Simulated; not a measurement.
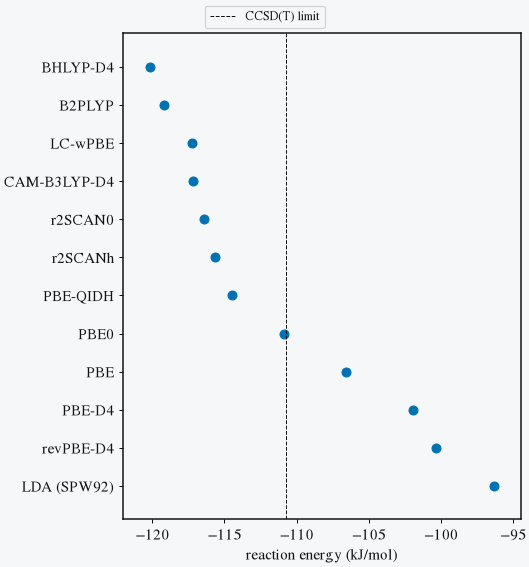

Electronic reaction energy of CH₂F₄Sn ([F][SnH2][C](F)(F)F) + HF (F) → SnH₂F₂ ([F][SnH2][F]) + CHF₃ (FC(F)F) (SMILES in brackets) at several levels (functionals in def2-TZVPP unless a basis is named), isolated molecules at PBE0-D4 triple-zeta geometries, minima by their frequencies, no zero-point or thermal terms. The line is frozen-core CCSD(T) at the basis limit (MP2 extrapolated from triple and quadruple zeta, plus CCSD(T) less MP2 in a smaller set). B2PLYP and PBE-QIDH hold a correlation term that converges slowly with the basis, so part of the distance to the limit is basis error. No dispersion term is added to B2PLYP, LC-wPBE, r2SCAN0, r2SCANh, PBE-QIDH, PBE0 and PBE. Core potentials past Kr.

**Which level comes closest to the line (CCSD(T) limit), and which misses most?**

Closest PBE0 (−110.9 kJ/mol), against −110.8 kJ/mol; farthest LDA (SPW92) (−96.4 kJ/mol).

**What range do the values span, the line included?**

From −120.1 kJ/mol (BHLYP-D4) to −96.4 kJ/mol (LDA (SPW92)).

Known limits of this run: outer-core shells are correlated without core-valence functions, which makes the correlated values less sure; spin-orbit coupling is left out, and with Sn it can shift these values.
